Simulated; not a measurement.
# C4H6O3: geometry at several levels

The task, for C4H6O3: geometry at several levels.

Program: an electronic-structure code. Level of theory: the levels named in each step. These are calculated values, not measurements.

## Step 1: The starting structure

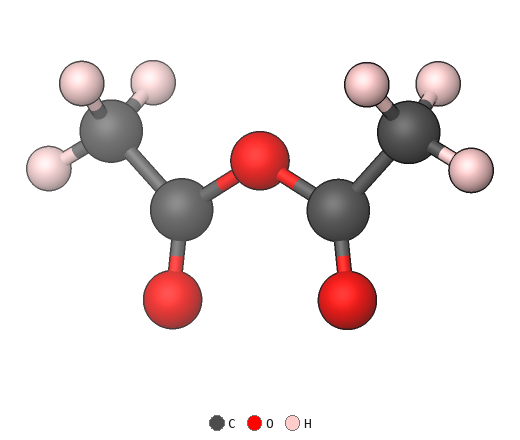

The starting structure, seen from a chosen angle (carbon dark grey, oxygen red, hydrogen pink).

Structure file:

```xyz
13

C    -2.3043    0.3910    0.9095
C    -1.2009    0.1695   -0.0860
O    -1.3161    0.1143   -1.2676
O    -0.0123    0.0382    0.5978
C     1.2030   -0.1758   -0.0146
C     2.2639   -0.2676    1.0454
O     1.3668   -0.2693   -1.1880
H    -2.0949    1.2861    1.4900
H    -3.2499    0.4939    0.3869
H    -2.3481   -0.4521    1.5952
H     3.2300   -0.4329    0.5791
H     2.0286   -1.0831    1.7246
H     2.2828    0.6549    1.6195
```

## Step 2: A rough first relaxation, PBE-D4/def2-SVP

This run stands in another session on the same molecule. It ended at:

```xyz
13

C    -2.3240    0.3931    0.9088
C    -1.2241    0.1695   -0.1008
O    -1.3452    0.1154   -1.2952
O    -0.0123    0.0369    0.5970
C     1.2265   -0.1798   -0.0283
C     2.2840   -0.2693    1.0455
O     1.3969   -0.2736   -1.2142
H    -2.1104    1.2995    1.5099
H    -3.2889    0.5029    0.3845
H    -2.3685   -0.4584    1.6169
H     3.2695   -0.4398    0.5790
H     2.0451   -1.0940    1.7464
H     2.3000    0.6645    1.6422
```

## Step 3: Relaxation, HF/STO-3G

Contents of input.yaml:

```yaml
crystal:
  periodic: [false, false, false]
  atoms:
    - { symbol: C, position_ang: [-2.32401821, 0.39313856, 0.90882147] }
    - { symbol: C, position_ang: [-1.22409072, 0.16953574, -0.10083911] }
    - { symbol: O, position_ang: [-1.34518057, 0.11535186, -1.2951887] }
    - { symbol: O, position_ang: [-0.01234667, 0.03694111, 0.59698619] }
    - { symbol: C, position_ang: [1.22653619, -0.1798258, -0.02834943] }
    - { symbol: C, position_ang: [2.28395152, -0.26933232, 1.04547946] }
    - { symbol: O, position_ang: [1.39693765, -0.27364618, -1.21419485] }
    - { symbol: H, position_ang: [-2.11040291, 1.29952915, 1.50989489] }
    - { symbol: H, position_ang: [-3.28887678, 0.50292569, 0.38447304] }
    - { symbol: H, position_ang: [-2.36854657, -0.45837599, 1.61689174] }
    - { symbol: H, position_ang: [3.26947166, -0.43980755, 0.57897083] }
    - { symbol: H, position_ang: [2.0450704, -1.09401455, 1.74638915] }
    - { symbol: H, position_ang: [2.30000501, 0.66452028, 1.64223533] }
basis:
  gaussian: { orbitals: STO-3G }
hamiltonian:
  xc: hf
relax:
  f_tol: 0.004
  max_steps: 150
```

Launch:

```
> dft run input.yaml --threads 4 --pin off --max-ram 10240MiB --backend cpu --events-out ev --progress --plain --runs-dir out
```

Log (excerpt; [...] marks lines left out):

```text
Warning: RAYON_NUM_THREADS=4 ignored (pool sized by the plan → 4); use --threads N
[...]
Functional definition: HF
[...]
636 factors; integrals over basis functions are off by at most 1.2e-5 eV
[...]
mean field -10194.29728036 eV, -374.6335151105 hartree, gradient 8.4e-5 eV, S^2 0.000000; 0 other end points of the search recorded, 0 dependent functions left out
[...]
reference -10194.29728036 eV, -374.6335151105 hartree; 27, 27 occupied and 14, 14 virtual orbitals, 636 factors
relax step   1: F+E_penalty+E_count = -10194.29728036 eV  Δ(F+E_penalty+E_count) = +0.000e0 eV  max|allowed force component| = 1.624e0 eV/Å  Δτ_max = 0.0000 Å  (28 SCF iters, accepted)
[...]
Atom 5 at     2.337618    -0.277679     1.040406 Å, force    -0.002766    -0.000918    -0.003847 eV/Å
Atom 6 at     1.308060    -0.259747    -1.190396 Å, force     0.001979    -0.000888    -0.001837 eV/Å
Atom 7 at    -2.212434     1.304444     1.479849 Å, force    -0.000091     0.000197     0.000057 eV/Å
Atom 8 at    -3.293932     0.498671     0.328036 Å, force     0.000275    -0.000099     0.000161 eV/Å
Atom 9 at    -2.465817    -0.437645     1.586259 Å, force    -0.001193     0.000269     0.000750 eV/Å
Atom 10 at     3.276496    -0.445166     0.522881 Å, force    -0.000216    -0.000145    -0.000006 eV/Å
Atom 11 at     2.146373    -1.102033     1.721617 Å, force     0.001266    -0.000331     0.000951 eV/Å
Atom 12 at     2.400239     0.640158     1.618206 Å, force     0.000020     0.000187     0.000123 eV/Å
Dipole moment:    -0.012419     0.038071     0.603452 e Å
```

Run time: 4.5 s. Hardware: 4 threads of Arm Neoverse N1, shared host; peak memory 0.095 GiB.

Step by step:

```csv
step,energy from step 1 (eV),largest force component (eV/Å)
1,0.0000,1.6237
2,-0.1518,0.3112
3,-0.1575,0.0966
4,-0.1576,0.1387
5,-0.1583,0.0228
6,-0.1583,0.0040
```

Step 1 is the start.

Before: Bond lengths: C1–C2 1.510 Å, C2–O3 1.202 Å, C2–O4 1.405 Å, O4–C5 1.405 Å, C5–C6 1.510 Å, C5–O7 1.202 Å, C1–H8 1.108 Å, C1–H9 1.104 Å, C1–H10 1.108 Å, C6–H11 1.104 Å, C6–H12 1.108 Å, C6–H13 1.108 Å. Angles (14 of 19 angles, heavy atoms first): C1–C2–O3 126.7°, C1–C2–O4 108.1°, O3–C2–O4 125.2°, C2–O4–C5 123.7°, O4–C5–C6 108.1°, O4–C5–O7 125.2°, C6–C5–O7 126.7°, C2–C1–H8 110.1°, C2–C1–H9 109.5°, C2–C1–H10 110.0°, C5–C6–H11 109.5°, C5–C6–H12 110.1°, C5–C6–H13 110.1°, H8–C1–H9 110.2°.

After: Bond lengths: C1–C2 1.540 Å, C2–O3 1.212 Å, C2–O4 1.405 Å, O4–C5 1.405 Å, C5–C6 1.540 Å, C5–O7 1.212 Å, C1–H8 1.086 Å, C1–H9 1.085 Å, C1–H10 1.086 Å, C6–H11 1.085 Å, C6–H12 1.086 Å, C6–H13 1.086 Å. Angles (14 of 19 angles, heavy atoms first): C1–C2–O3 126.0°, C1–C2–O4 109.0°, O3–C2–O4 124.9°, C2–O4–C5 118.5°, O4–C5–C6 109.0°, O4–C5–O7 124.9°, C6–C5–O7 126.0°, C2–C1–H8 109.9°, C2–C1–H9 109.5°, C2–C1–H10 109.8°, C5–C6–H11 109.5°, C5–C6–H12 109.8°, C5–C6–H13 109.9°, H8–C1–H9 109.5°.

## Step 4: Relaxation, HF/6-31G*

input.yaml: that of step 3 with these lines changed.

```diff
@@ -17,3 +17,3 @@
 basis:
-  gaussian: { orbitals: STO-3G }
+  gaussian: { orbitals: "6-31G*" }
 hamiltonian:
```

Launch:

```
> dft run input.yaml --threads 4 --pin off --max-ram 10240MiB --backend cpu --events-out ev --progress --plain --runs-dir out
```

Log (excerpt; [...] marks lines left out):

```text
Warning: RAYON_NUM_THREADS=4 ignored (pool sized by the plan → 4); use --threads N
[...]
[... 1 set-up line as earlier in the session ...]
[...]
1273 factors; integrals over basis functions are off by at most 4.1e-4 eV
[...]
mean field -10328.72431125 eV, -379.5736173777 hartree, gradient 2.5e-5 eV, S^2 0.000000; 0 other end points of the search recorded, 0 dependent functions left out
[...]
reference -10328.72431125 eV, -379.5736173777 hartree; 27, 27 occupied and 90, 90 virtual orbitals, 1273 factors
[...]
Atom 8 at    -3.255641     0.298488     0.327209 Å, force    -0.000049    -0.000194    -0.000280 eV/Å
Atom 9 at    -2.339335     0.119452     1.836636 Å, force     0.000226    -0.000501     0.000841 eV/Å
Atom 10 at     3.238745    -0.246424     0.494858 Å, force     0.000769     0.000226    -0.000688 eV/Å
Atom 11 at     2.130308    -1.453147     1.170990 Å, force    -0.000496    -0.002342     0.000389 eV/Å
Atom 12 at     2.262086     0.118896     1.931001 Å, force    -0.000205     0.000959     0.001588 eV/Å
Dipole moment:    -0.018027     0.055312     0.877550 e Å
```

Wall time 57 s (4 threads of Arm Neoverse N1, shared host); peak memory 0.26 GiB.

Relaxation path:

```csv
step,E - E(step 1) (eV),largest force component (eV/Å)
1,0.0000,3.0880
2,-0.2087,0.6101
3,-0.2194,0.2163
4,-0.2202,0.2113
5,-0.2215,0.0184
6,-0.2215,0.0072
7,-0.2215,0.0033
8,-0.2216,0.0139
9,-0.2216,0.0040
10,-0.2216,0.0146
11,-0.2240,0.2646
12,-0.2235,0.7387
13,-0.2290,0.0839
14,-0.2341,0.3320
15,-0.2323,0.9019
16,-0.2414,0.2165
17,-0.2473,0.1727
18,-0.2537,0.3215
19,-0.2563,0.5138
20,-0.2627,0.2459
21,-0.2666,0.0278
22,-0.2660,0.1685
23,-0.2675,0.0837
24,-0.2680,0.0771
25,-0.2684,0.0264
26,-0.2684,0.0364
27,-0.2686,0.0111
28,-0.2686,0.0102
29,-0.2687,0.0086
30,-0.2687,0.0057
31,-0.2687,0.0142
32,-0.2687,0.0045
33,-0.2687,0.0032
```

Step 1 is the start. Steps 12, 15, 22 were tried and not accepted.

Before: Bond lengths: C1–C2 1.510 Å, C2–O3 1.202 Å, C2–O4 1.405 Å, O4–C5 1.405 Å, C5–C6 1.510 Å, C5–O7 1.202 Å, C1–H8 1.108 Å, C1–H9 1.104 Å, C1–H10 1.108 Å, C6–H11 1.104 Å, C6–H12 1.108 Å, C6–H13 1.108 Å. Angles (14 of 19 angles, heavy atoms first): C1–C2–O3 126.7°, C1–C2–O4 108.1°, O3–C2–O4 125.2°, C2–O4–C5 123.7°, O4–C5–C6 108.1°, O4–C5–O7 125.2°, C6–C5–O7 126.7°, C2–C1–H8 110.1°, C2–C1–H9 109.5°, C2–C1–H10 110.0°, C5–C6–H11 109.5°, C5–C6–H12 110.1°, C5–C6–H13 110.1°, H8–C1–H9 110.2°.

After: Bond lengths: C1–C2 1.501 Å, C2–O3 1.176 Å, C2–O4 1.366 Å, O4–C5 1.365 Å, C5–C6 1.501 Å, C5–O7 1.176 Å, C1–H8 1.084 Å, C1–H9 1.080 Å, C1–H10 1.084 Å, C6–H11 1.080 Å, C6–H12 1.084 Å, C6–H13 1.084 Å. Angles (14 of 19 angles, heavy atoms first): C1–C2–O3 126.5°, C1–C2–O4 110.5°, O3–C2–O4 123.0°, C2–O4–C5 122.0°, O4–C5–C6 110.5°, O4–C5–O7 123.0°, C6–C5–O7 126.5°, C2–C1–H8 109.3°, C2–C1–H9 109.5°, C2–C1–H10 110.0°, C5–C6–H11 109.5°, C5–C6–H12 109.3°, C5–C6–H13 110.0°, H8–C1–H9 110.0°.

(Part 1 of 3 ends here.)
